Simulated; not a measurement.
## 1T-CrSeTe monolayer in a perpendicular field

Wanted: the out-of-plane response of the 1T-CrSeTe monolayer. A positive field points along +c.

Method: plane-wave DFT, PBE-D3(BJ), built-in PAW.

## (1) Starting point

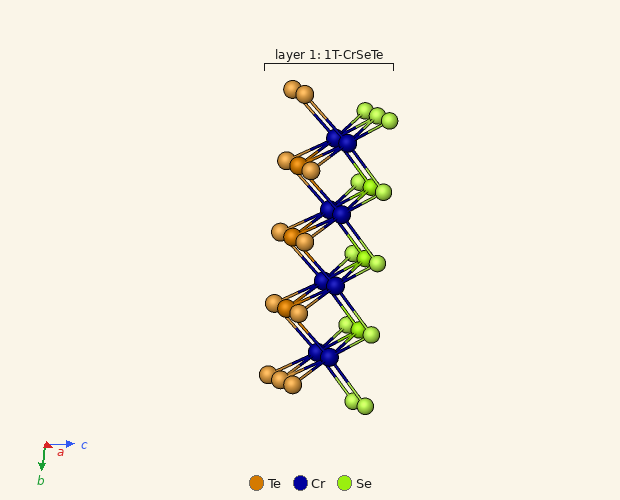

The cell as given, from the side, with the c axis across the page (tellurium orange, chromium blue, selenium green). 1×3×1 cells are drawn. Some periodic images of atoms are drawn too.

The cell holds 3 atoms: 1 Te, 1 Cr and 1 Se. Its edges and angles: a = 3.450 Å, b = 3.450 Å, c = 37.412 Å, α = 90.0°, β = 90.0°, γ = 120.0°. Vacuum lies along c.

## (2) Relaxation

The starting cell is a guess, so the in-plane lattice and the atoms are relaxed first, with the slab cut off from its images along the normal.

Input file input.yaml:

```yaml
crystal:
  lattice:
    - [3.45, 0.0, 0.0]
    - [-1.725, 2.9877876431, 0.0]
    - [0.0, 0.0, 37.4116783408]
  atoms:
    - { symbol: Te, position: [0.6666666667, 0.3333333333, 0.4570765269] }
    - { symbol: Cr, position: [0.0, 0.0, 0.5038365676], spin: 3.0 }
    - { symbol: Se, position: [0.3333333333, 0.6666666667, 0.5429234731] }
  periodic: [true, true, false]
magnetization:
  spin_polarized: true
kpoints:
  mp_grid: { grid: [12, 12, 1] }
hamiltonian:
  xc: pbe
  dispersion: d3bj
scf:
  occupations: { method: fermi_dirac, width: 0.05 }
  convergence: { dr2_threshold: 1.0e-09 }
relax:
  f_tol: 0.004
  max_steps: 90
  cell: {}
output:
  write_potential: true
  write_density: true
  volumetric_format: npy
```

Run with:

```console
$ dft run input.yaml --threads 4 --pin off --max-ram 6144MiB --backend cpu --events-out ev --progress --plain --runs-dir out
```

Numbers of over 12 decimals in the logs are rounded to 6 here.

What it wrote:

```text
Warning: relax.cell: scf.convergence.dr2_threshold = 1e-9 eV is looser than the 1.71872055839e-10 eV advised for a relaxation that steers and ends on the stress (1e-10 eV for each atom of the cell: 3, times the square of relax.cell.stress_2d_tol = 0.05 N/m over 13.2 Å (the atoms' height at the walk's start and 5 Å past either face), 3.785e-2 GPa, over a crystal's default 0.05). What an SCF threshold leaves in a stress goes as its square root, and in the free energy as the threshold itself, and one threshold admits the most on a small cell: [figures from the program's tests cut] Set scf.convergence.dr2_threshold to 1.71872055839e-10 eV or tighter. [rest of the remark cut]
Engine: dft, x86_64-unknown-linux-gnu
Pseudopotentials: kind: paw
Pseudopotential: Te, paw, valence charge 16, recommended cutoff 420 eV (normal), Te.paw
Pseudopotential: Cr, paw, valence charge 14, recommended cutoff 420 eV (normal), Cr.paw
Pseudopotential: Se, paw, valence charge 16, recommended cutoff 420 eV (normal), Se.paw
Functional definition: PBE
  parameter kappa = 0.804
  parameter beta = 0.066725
  exchange = pbe_x(kappa = kappa, mu = beta*pi^2/3)
  correlation = pbe_c(beta = beta)
Crystal: 3 atoms, lattice volume = 385.635 Å³
Basis set: ecut = 420 eV, 7493 PW (Γ), exchange–correlation on 48×48×512 points (8 copies of the dense FFT grid, shifted against one another)
Bands: 30, of which v1, the nominal top of the filled ones, is band 23 counted from 1 (22 counted from 0)
Symmetry: 6 space group operations
Space group: P3m1 (ITA 156), of the structure as read, at distance tolerance 7.3e-5 Å
Magnetic group: BNS 156.49 (UNI 1279), of the structure as read, at distance tolerance 7.3e-5 Å
k-points: 19 of 144 (time reversal used)
Non-local potential: Te, projectors of the file, l = 0: 2, l = 1: 2, l = 2: 2, l = 3: 2
Non-local potential: Cr, projectors of the file, l = 0: 3, l = 1: 2, l = 2: 3, l = 3: 1
Non-local potential: Se, projectors of the file, l = 0: 2, l = 1: 2, l = 2: 3, l = 3: 1
PAW form: soft (Blöchl's): semilocal exchange-correlation on the pseudo side does not see the compensation charge
PAW one-centre angular grid: Te, 590 points (default); XC on 64 Gauss nodes
PAW one-centre angular grid: Cr, 590 points (default); XC on 64 Gauss nodes
PAW one-centre angular grid: Se, 590 points (default); XC on 64 Gauss nodes
Initial density: superposition of atomic densities (neutral atoms: chi_scale 0, normalization atom)
Starting moments: Σ|m| = 3 μB on 1 of 3 sites
Initial wavefunctions: pseudopotential atomic-orbital guess
Functional: x = pbe(κ = 0.804, μ = 0.219515), c = pbe(β = 0.066725)
SCF iter   1: F=—  HF=-15829.615303 eV  |F-HF|=—  |Δ(HF+E_count)|=         —  Δρ=2.12e-2 (↑2.12e-2 ↓1.46e-2)  dr2=5.35e0  dr2_m=1.44e-1  M=2.325 μB ∫|m|=2.832 μB  β_m=0.30  ethr=3.10e-3  ⟨swp⟩=17.4  Hψ=8777  notcnv=0
Mixer restart at iter 1: flushing history
preconditioner: auto → LDOS  [metal: Δε(μ)=0.073 eV  Ē_g=8.794 eV  σ=0.050 eV  W_gap=0.35  n_scr=22 (ndim 8)  ℏωp=8.0 eV  f_vac=0.800  D(μ)=2.78/eV (n_scr^D=12)]
spin=Collinear: LDOS preconditioning applied to the charge; magnetization (m = ρ↑ − ρ↓) channel mixes plain (no charge-response kernel on spin).
SCF iter   2: F=—  HF=-15828.794042 eV  |F-HF|=—  |Δ(HF+E_count)|=   8.21e-1  Δρ=1.05e-2 (↑1.05e-2 ↓1.01e-2)  dr2=1.90e0  dr2_m=5.59e-2  M=2.355 μB ∫|m|=2.910 μB  β_m=0.47  ethr=3.10e-3  ⟨swp⟩=3.4  Hψ=2394  notcnv=0  defer=68
SCF iter   3: F=—  HF=-15828.574704 eV  |F-HF|=—  |Δ(HF+E_count)|=   2.19e-1  Δρ=3.49e-3 (↑2.03e-3 ↓3.49e-3)  dr2=4.72e-2  dr2_m=1.80e-2  M=2.363 μB ∫|m|=2.992 μB  β_m=0.55  ethr=3.10e-3  ⟨swp⟩=3.0  Hψ=1862  notcnv=0  defer=68
SCF iter   4: F=—  HF=-15828.591276 eV  |F-HF|=—  |Δ(HF+E_count)|=         —  Δρ=1.59e-3 (↑1.59e-3 ↓1.41e-3)  dr2=1.97e-3  dr2_m=7.11e-3  M=2.370 μB ∫|m|=3.061 μB  β_m=0.55  ethr=1.03e-4  ⟨swp⟩=3.8  Hψ=2911  notcnv=0  defer=69
SCF iter   5: F=—  HF=-15828.594879 eV  |F-HF|=—  |Δ(HF+E_count)|=   3.60e-3  Δρ=6.65e-4 (↑6.49e-4 ↓6.65e-4)  dr2=1.01e-3  dr2_m=1.42e-3  M=2.369 μB ∫|m|=3.066 μB  β_m=0.70  ethr=4.28e-6  ⟨swp⟩=3.3  Hψ=2517  notcnv=0  defer=70
SCF iter   6: F=—  HF=-15828.595572 eV  |F-HF|=—  |Δ(HF+E_count)|=   6.94e-4  Δρ=1.34e-4 (↑1.34e-4 ↓7.43e-5)  dr2=9.82e-5  dr2_m=2.88e-5  M=2.368 μB ∫|m|=3.072 μB  β_m=0.76  ethr=2.19e-6  ⟨swp⟩=3.1  Hψ=2119  notcnv=0  defer=70
SCF iter   7: F=—  HF=-15828.595559 eV  |F-HF|=—  |Δ(HF+E_count)|=   1.30e-5  Δρ=2.65e-5 (↑2.63e-5 ↓2.65e-5)  dr2=1.44e-5  dr2_m=5.03e-7  M=2.368 μB ∫|m|=3.071 μB  β_m=0.68  ethr=2.14e-7  ⟨swp⟩=3.0  Hψ=2142  notcnv=0  defer=70
SCF iter   8: F=—  HF=-15828.595559 eV  |F-HF|=—  |Δ(HF+E_count)|=   8.54e-7  Δρ=6.86e-6 (↑6.70e-6 ↓6.86e-6)  dr2=9.91e-7  dr2_m=6.48e-8  M=2.368 μB ∫|m|=3.071 μB  β_m=0.69  ethr=3.13e-8  ⟨swp⟩=3.3  Hψ=2153  notcnv=0  defer=70
SCF iter   9: F=—  HF=-15828.595559 eV  |F-HF|=—  |Δ(HF+E_count)|=   8.16e-7  Δρ=2.71e-6 (↑2.09e-6 ↓2.71e-6)  dr2=5.72e-8  dr2_m=1.13e-8  M=2.368 μB ∫|m|=3.071 μB  β_m=0.75  ethr=2.15e-9  ⟨swp⟩=3.0  Hψ=2071  notcnv=0  defer=70
SCF iter  10: F=—  HF=-15828.595560 eV  |F-HF|=—  |Δ(HF+E_count)|=   1.81e-7  Δρ=9.25e-7 (↑5.29e-7 ↓9.25e-7)  dr2=3.21e-9  dr2_m=9.48e-10  M=2.368 μB ∫|m|=3.071 μB  β_m=0.71  ethr=1.24e-10  ⟨swp⟩=3.1  Hψ=2362  notcnv=0  defer=70
SCF iter  11: F=—  HF=-15828.595560 eV  |F-HF|=—  |Δ(HF+E_count)|=   2.63e-8  Δρ=3.34e-7 (↑3.34e-7 ↓2.41e-7)  dr2=8.16e-10  dr2_m=2.34e-10  M=2.368 μB ∫|m|=3.071 μB  β_m=0.73  ethr=6.97e-12  ⟨swp⟩=3.8  Hψ=2502  notcnv=0  defer=70
SCF iter  12: F=-15828.595560 eV  HF=-15828.595560 eV  |F-HF|=5.68e-10  |Δ(HF+E_count)|=  4.46e-10  Δρ=8.32e-8 (↑8.32e-8 ↓7.70e-8)  dr2=9.17e-11  dr2_m=6.30e-12  M=2.368 μB ∫|m|=3.071 μB  ethr=1.77e-12  ⟨swp⟩=8.0  Hψ=7241  notcnv=0
WARN: dispersion: an atom stands within reach of a switch of its C6 between two reference coordination numbers of its element: through that C6 alone, e_disp changes by 0.025 eV or more while the distances to its neighbours run over a stretch of 0.05 Å that contains this geometry (sites counted from 0 in the run's list of atoms or, in a supercell that it derives, in that cell's: here a list of 3) — site 1 (Cr): coordination number 6.243 (about 6.03 to 6.45 with every neighbour 0.05 Å farther or nearer), switch near 6.223 between the references 10.619 (weight 0.81) and 1.827 (weight 0.19), e_disp changing by some 0.19 eV. [rest of the remark cut]
SCF 1 converged in 12 iterations: F = -15828.595560 eV  dr2 = 9.17e-11
[...]
preconditioner: auto → LDOS  [metal: Δε(μ)=0.060 eV  Ē_g=8.170 eV  σ=0.050 eV  W_gap=0.28  n_scr=16 (ndim 8)  ℏωp=7.9 eV  f_vac=0.804  D(μ)=1.24/eV (n_scr^D=8)]
spin=Collinear: LDOS preconditioning applied to the charge; magnetization (m = ρ↑ − ρ↓) channel mixes plain (no charge-response kernel on spin).
SCF iter   2: F=—  HF=-15828.816267 eV  |F-HF|=—  |Δ(HF+E_count)|=   6.12e-3  Δρ=3.72e-5 (↑3.72e-5 ↓3.28e-5)  dr2=1.00e-6  dr2_m=8.69e-8  M=2.402 μB ∫|m|=3.154 μB  β_m=0.56  ethr=9.20e-9  ⟨swp⟩=4.1  Hψ=2917  notcnv=0
SCF iter   3: F=—  HF=-15828.817453 eV  |F-HF|=—  |Δ(HF+E_count)|=   1.19e-3  Δρ=1.66e-5 (↑1.66e-5 ↓1.46e-5)  dr2=2.09e-7  dr2_m=1.83e-8  M=2.402 μB ∫|m|=3.154 μB  β_m=0.68  ethr=2.18e-9  ⟨swp⟩=3.5  Hψ=2141  notcnv=0
SCF iter   4: F=—  HF=-15828.817942 eV  |F-HF|=—  |Δ(HF+E_count)|=   4.89e-4  Δρ=2.30e-6 (↑2.30e-6 ↓1.81e-6)  dr2=2.73e-8  dr2_m=1.18e-9  M=2.402 μB ∫|m|=3.154 μB  β_m=0.63  ethr=4.54e-10  ⟨swp⟩=4.3  Hψ=2757  notcnv=0  defer=1
SCF iter   5: F=—  HF=-15828.817991 eV  |F-HF|=—  |Δ(HF+E_count)|=   4.88e-5  Δρ=4.27e-7 (↑4.27e-7 ↓2.65e-7)  dr2=1.45e-9  dr2_m=1.81e-10  M=2.402 μB ∫|m|=3.154 μB  β_m=0.63  ethr=5.94e-11  ⟨swp⟩=4.2  Hψ=2514  notcnv=0  defer=3
iter 6 met the thresholds in force, and the SCF goes on: an eigenvalue changes by 1.51 meV, over its tolerance of 0.06 meV (output.eigenvalues, Limitations)
SCF iter   6: F=-15828.817991 eV  HF=-15828.817991 eV  |F-HF|=2.43e-8  |Δ(HF+E_count)|=   6.79e-8  Δρ=1.26e-7 (↑1.26e-7 ↓1.09e-7)  dr2=3.89e-10  dr2_m=1.31e-11  M=2.402 μB ∫|m|=3.154 μB  β_m=0.72  ethr=2.17e-12  ⟨swp⟩=14.7  Hψ=8673  notcnv=0
iter 7 met the thresholds in force, and the SCF goes on: an eigenvalue changes by 0.37 meV, over its tolerance of 0.05 meV (output.eigenvalues, Limitations)
SCF iter   7: F=-15828.817991 eV  HF=-15828.817991 eV  |F-HF|=6.00e-11  |Δ(HF+E_count)|=   2.44e-8  Δρ=4.75e-8 (↑4.75e-8 ↓2.46e-8)  dr2=4.00e-11  dr2_m=1.33e-12  M=2.402 μB ∫|m|=3.154 μB  β_m=1.00  ethr=1.00e-12  ⟨swp⟩=7.9  Hψ=6302  notcnv=0
Mixer restart at iter 7: flushing history
iter 8 met the thresholds in force, and the SCF goes on: an eigenvalue changes by 0.17 meV, over its tolerance of 0.06 meV (output.eigenvalues, Limitations)
SCF iter   8: F=-15828.817991 eV  HF=-15828.817991 eV  |F-HF|=6.98e-10  |Δ(HF+E_count)|=  1.66e-10  Δρ=5.25e-8 (↑5.25e-8 ↓4.73e-8)  dr2=7.35e-10  dr2_m=3.92e-13  M=2.402 μB ∫|m|=3.154 μB  β_m=1.00  ethr=1.00e-12  ⟨swp⟩=7.9  Hψ=6182  notcnv=0  κ⁻¹=1.0e0(r=1)
SCF iter   9: F=-15828.817991 eV  HF=-15828.817991 eV  |F-HF|=1.82e-12  |Δ(HF+E_count)|=  8.55e-11  Δρ=5.31e-8 (↑5.31e-8 ↓2.62e-8)  dr2=8.94e-11  dr2_m=8.09e-13  M=2.402 μB ∫|m|=3.154 μB  ethr=1.00e-12  ⟨swp⟩=6.6  Hψ=5401  notcnv=0
WARN: dispersion: an atom stands within reach of a switch of its C6 between two reference coordination numbers of its element: through that C6 alone, e_disp changes by 0.025 eV or more while the distances to its neighbours run over a stretch of 0.05 Å that contains this geometry (sites counted from 0 in the run's list of atoms or, in a supercell that it derives, in that cell's: here a list of 3) — site 1 (Cr): coordination number 6.054 (about 5.84 to 6.27 with every neighbour 0.05 Å farther or nearer), switch near 6.223 between the references 1.827 (weight 1.00) and 10.619 (weight 0.00), e_disp changing by some 0.18 eV. [rest of the remark cut]
SCF 9 converged in 9 iterations: F = -15828.817991 eV  dr2 = 8.94e-11
relax step   9: F+E_penalty+E_count = -15828.81799104 eV  Δ(F+E_penalty+E_count) = -4.421e-4 eV  max|allowed force component| = 1.122e-3 eV/Å  Δτ_max = 0.0000 Å  P = +0.002 N/m  Ω = 396.661 Å³  fix = [c, alpha, beta]  reactions: c +0.000 N/m  stress off target by 1.87e-3 N/m on what of the cell is left free  SCF on the basis re-selected at this cell (its energy is not comparable with the rows above)  (9 SCF iters)
basis re-selected at this cell: Δ(F+E_penalty+E_count) = -4.421e-4 eV, ΔP = +0.005 N/m vs the last step (what re-selecting the basis moved, of the pressure what is left beyond the Pulay correction that the steps carried, after the strain that the cell walked since its last selection, with what the two solves' SCF thresholds leave and, on support functions, any second-order correction that the steps lacked; it is no m [...]
WARN: The output density's exchange-correlation potential varies sharply where the density is thin. Do not read a vacuum level from v_tot or v_xc, or from such a field of the output density. On a cell that repeats whose density bears no net charge and no dipole along the vacuum's axis use v_es (v_loc + v_h of the components); under efield.dipole_correction with no amplitude use v_es + v_field, which holds any externa [...]
SCF converged after 9 iterations
an eigenvalue changed by more than its tolerance at an iteration that met the thresholds in force, so the SCF went on 3 times, its first undamped step at iteration 7: the last check found none over its tolerance
Magnetization: 2.4017 μB (24.2009 up, 21.7991 down)
Absolute magnetization: 3.1478 μB (∫|ρ↑−ρ↓|, with the PAW one-centre terms)
Spin contamination: 0.2078 ħ² per cell (⟨S²⟩ above its minimum at these occupations)
Per-site moments (μB) at R_I (Å): [(-0.132001, 1.129824), (2.451081, 1.004540), (-0.109010, 1.004540)]
Free energy (F): -15828.817991 eV
Harris-Foulkes:  -15828.817991 eV  (|F-HF|=1.82e-12)
Internal energy: -15828.807150 eV  (E = F + TS)
E sigma→0 (E₀):  -15828.812571 eV
Entropy (-TS):   -0.010841 eV (-3.614 meV/atom)
Fermi energy:    -5.108226 eV
--- Per-component energies (eV) ---
  E_band       = -1552.856949
  E_kinetic    = 641.672364
  E_local      = -144325.547706  (includes V_loc(G=0)·N_el)
  E_nonlocal   = -823.595766
  E_hartree    = 71868.998261
  E_xc         = -367.445510
  E_vxc        = -379.406686  (∫ρ·V_xc dr)
  E_paw        = -7771.287685  (= ΣΔE_a)
  E_vpaw       = -403.976254  (= ΣTr[D̂ρ^β])
  E_aug_tail   = -0.000386  (compensation charges beyond the density's cutoff)
  E_ewald      = 64949.474014
  E_disp       = -1.074735  (pairwise vdW)
  E_smearing   = -0.010841  (= −TS)
  E_closure    = 0.000000  (closes the sum)
  Σ components = -15828.817991   (vs F -15828.817991, Δ=0.00e0)
--- Forces (eV/Å), atoms counted from 1 ---
  atom   1  Te    -0.00000000     0.00000000     0.00004439
  atom   2  Cr     0.00000000    -0.00000000    -0.00112198
  atom   3  Se     0.00000000    -0.00000000     0.00107792
  max |Σ_I F_I| component: 3.37e-7 eV/Å
--- 2D stress c σ (N/m, compression-positive) ---
        0.001866      -0.000000      -0.000000
       -0.000000       0.001866      -0.000000
       -0.000000      -0.000000       0.000000
  P = ½ c Tr σ = 0.0019 N/m
--- Band table (eV; the first three rows and the last of 38) ---
  k-point 0 ↑: bands = [... 19 lower, -7.1175, -6.2848, -6.2848, -5.4965, -3.5632, -3.5632, -1.8616, -1.8616, ... 3 higher]
  k-point 1 ↑: bands = [... 19 lower, -6.9513, -6.3520, -6.3353, -5.5428, -3.9556, -3.6353, -2.4588, -1.9982, ... 3 higher]
  k-point 2 ↑: bands = [... 19 lower, -6.9276, -6.6128, -6.4394, -5.6956, -4.6140, -3.8801, -3.3378, -2.2574, ... 3 higher]
  k-point 18 ↓: bands = [... 19 lower, -8.1688, -7.0964, -7.0130, -3.3297, -3.1568, -3.1131, -2.3876, -1.9414, ... 3 higher]
  the weakly bound empty levels are not read free of the cell's end (no_gap_told)
--- Relaxed structure (8 steps of the walk, 8 accepted, 1 SCFs on fresh bases) ---
  F+E_penalty+E_count = -15828.81799104 eV   max|allowed force component| = 1.122e-3 eV/Å   (the final SCF, on the basis selected at the relaxed cell)
  cell:  # Å, volume = 396.6605 Å³
    - [3.498973, 0, 0]
    - [-1.749486, 3.030199, 0]
    - [0, 0, 37.4116783408]
  atoms:
    - { symbol: Te, position: [0.666667, 0.333333, 0.456202] }
    - { symbol: Cr, position: [0, 0, 0.505641] }
    - { symbol: Se, position: [0.333333, 0.666667, 0.541993] }
```

The job ended after 1.8 min (4 threads of Intel Xeon Platinum 8175M at 2.50GHz (Skylake/Cascade Lake), shared host; peak memory 1 GiB).

Step by step:

| step | energy less that of the first step (eV) | largest force component (eV/Å) | volume (Å³) |
| --- | --- | --- | --- |
| 1 | 0.0000 | 2.3506 | 385.63 |
| 2 | -0.0137 | 1.0554 | 411.39 |
| 3 | -0.1363 | 0.7137 | 412.62 |
| 4 | -0.1830 | 0.6036 | 409.35 |
| 5 | -0.2152 | 0.1520 | 405.16 |
| 6 | -0.2200 | 0.0531 | 401.45 |
| 7 | -0.2219 | 0.0243 | 396.99 |
| 8 | -0.2220 | 0.0012 | 396.66 |
| 9* | -0.2224 | 0.0011 | 396.66 |

Relaxation steps marked * repeat the geometry before them on a plane-wave basis chosen anew for their cell, so energy and pressure can jump there.

The run keeps the 6 symmetry operations that it works with, so distortions that break them were not tested.

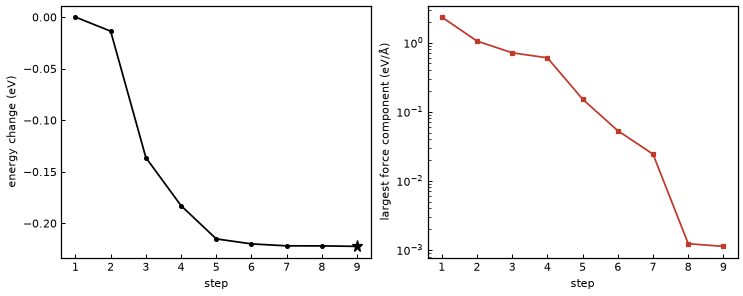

Energy and largest force along the relaxation. Stars mark steps on a basis chosen anew.

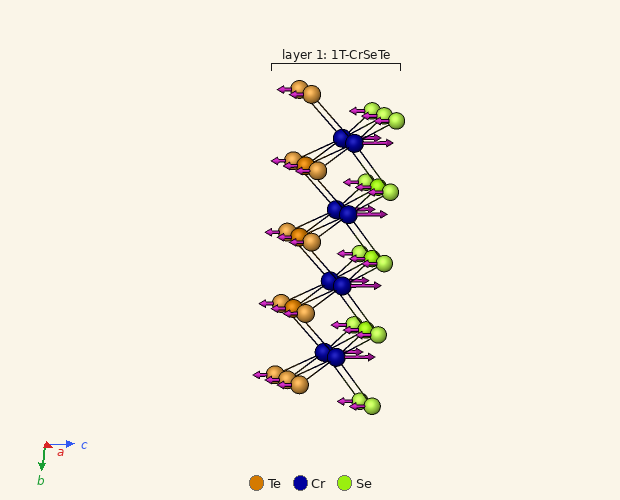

Displacements in the relaxation, exaggerated, measured against the changing cell; the longest in the cell stands for 0.07 Å. 1×3×1 cells are drawn. Some periodic images of atoms are drawn too.

| cell as run | before | after | change |
| --- | --- | --- | --- |
| a (Å) | 3.450 | 3.499 | +1.4 % |
| b (Å) | 3.450 | 3.499 | +1.4 % |

The atoms that moved most (Å, along periodic axes as changes of fractional coordinates times the final cell, across vacuum about the mean position):

| atom | dx | dy | dz | length |
| --- | --- | --- | --- | --- |
| Cr2 | 0.000 | 0.000 | 0.068 | 0.068 |
| Se3 | 0.000 | 0.000 | -0.035 | 0.035 |
| Te1 | 0.000 | 0.000 | -0.033 | 0.033 |

The relaxed structure:

```xyz
3
Lattice="3.4990 0.0000 0.0000 -1.7495 3.0302 0.0000 0.0000 0.0000 37.4117" Properties=species:S:1:pos:R:3
Te    1.7495    1.0101   17.0673
Cr    0.0000    0.0000   18.9169
Se    0.0000    2.0201   20.2769
```

Numbers from this step:

```
energy at zero smearing : -15828.8126 eV
total moment            : 2.402 μB
site moments            : -0.1320, 2.451, -0.1090 μB
```

Site moment by atom:

| atom | site moment (μB) |
| --- | --- |
| Te1 | -0.13 |
| Cr2 | 2.45 |
| Se3 | -0.11 |

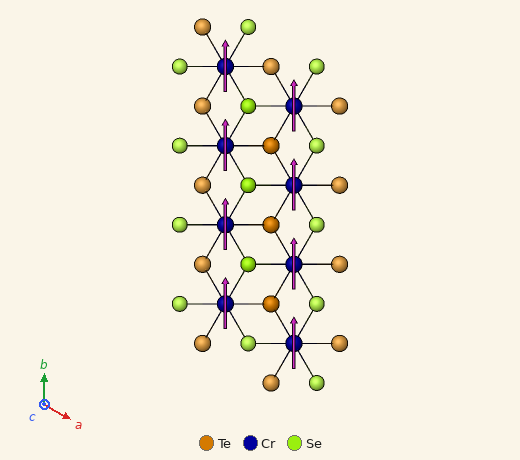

Site moment as arrows, the longest 2.45 μB. Up and down stand for the sign. Arrows give size and sign along the axis of quantisation, drawn up and down the page. 1×3×1 cells are drawn. Some periodic images of atoms are drawn too.

The lattice constant a goes from 3.450 to 3.499 Å.

(Part 1 of 4 ends here.)

[Logs are printed without paths, hosts, clocks, repeated set-up lines and the standing remarks that a program may print on its own settings, such as how far it seeks lower states.]

[Hosts, paths, dates, database ids (printed as entryN), source tags and the programs' standing remarks are cut or masked in the printed files.]

[Maps of the electrostatic potential energy from the program leave out the sawtooth potential of an applied field or a dipole correction, so their vacuum need not be flat; planar profiles and work functions include it.]
